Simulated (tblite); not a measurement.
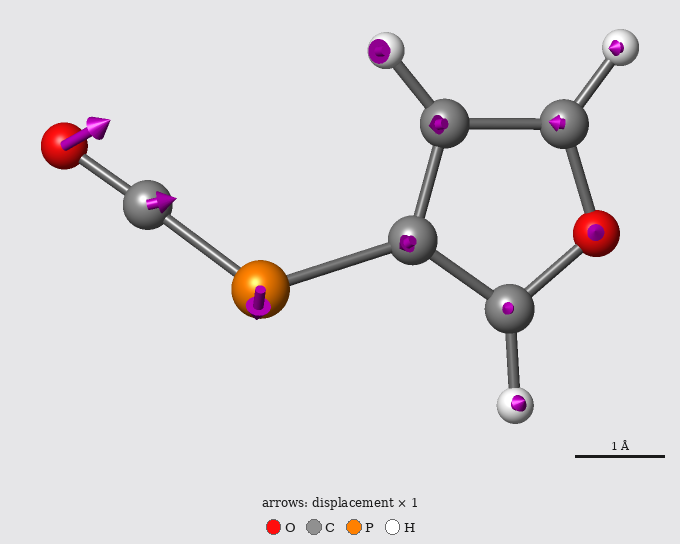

A relaxation of C$_{5}$H$_{3}$O$_{2}$P. The starting structure is drawn; purple arrows show the displacements, at their true length. The two geometries are superimposed by the best rigid fit.

Style: ball-and-stick. Shown face on.

Computed with GFN2-xTB geometry optimisation, gas phase in tblite 0.8.0. 

Describe the change and its energy.

The atom that moves furthest after the best rigid fit is an O atom (0.74 Å). By element the largest moves are O 0.74 Å, P 0.53 Å, H 0.40 Å, C 0.34 Å. Some distances before and after: C–C 1.368 → 1.425 Å, C–O 1.298 → 1.343 Å, C–O 1.202 → 1.161 Å, C–P 1.848 → 1.812 Å. Among the angles between lasting bonds that change: C–P–C 119.3° → 96.5°, O–C–H 126.5° → 118.0°, O–C–H 125.5° → 117.3°. Groups turn about C–P by about 30°. Over 77 geometry steps the energy falls by 74.7 kJ/mol.

Time and hardware: the GFN2-xTB geometry optimisation behind this (11 atoms in its input) took 0.31 s of wall time on one thread of Intel Xeon 6975P-C, with a peak memory of 0.18 GiB. The host was shared with other jobs, which can slow a run.
